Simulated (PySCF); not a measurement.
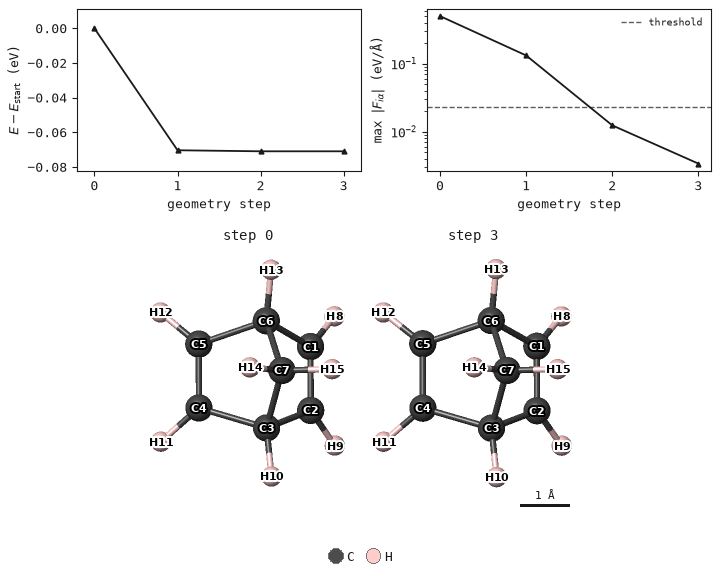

First and last geometry of a relaxation of C$_{7}$H$_{8}$, with the history of the run. A ball-and-stick model, seen at a tilt.

The start comes from GFN2-xTB.

Computed with PBE0-D3(BJ)/def2-SVP geometry optimisation, gas phase (PySCF 2.14.0, density-fitted response routines). 

**Read the history and describe the run.**

It converged. The largest moves after the best rigid fit, 0.046 Å, are those of H8, H11 and H12. Largest moves by element: H 0.046 Å, C 0.028 Å. Near-neighbour distances that change, for instance: C1–H8 1.073 → 1.091 Å, C1–C6 1.522 → 1.535 Å, C1–C2 1.324 → 1.336 Å, C3–H10 1.086 → 1.098 Å. The energy falls by 0.071 eV in 3 geometry steps. Largest force component: 0.5 eV/Å at the start, 0.0034 eV/Å at the end.

The PBE0-D3(BJ)/def2-SVP geometry optimisation behind this (15 atoms in its input) took 28 s of wall time on one thread (processor not recorded).
